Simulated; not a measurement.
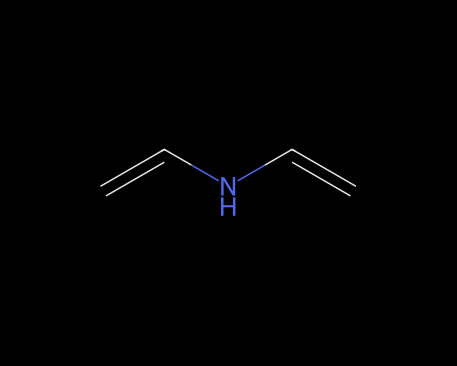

Simulated data, not a measurement (program: the program).

Skeletal drawing of a molecule.

### Write the SMILES.

C=CNC=C

### Give the formula, hydrogens included.

C4H7N.

### An optimisation with PBE-D4/def2-SVP gave a structure of which point group?

C2v. Other conformers may differ.

The run behind this (12 atoms in its input) took 5.5 s of wall time on 4 threads (processor not recorded). The program was a development build.
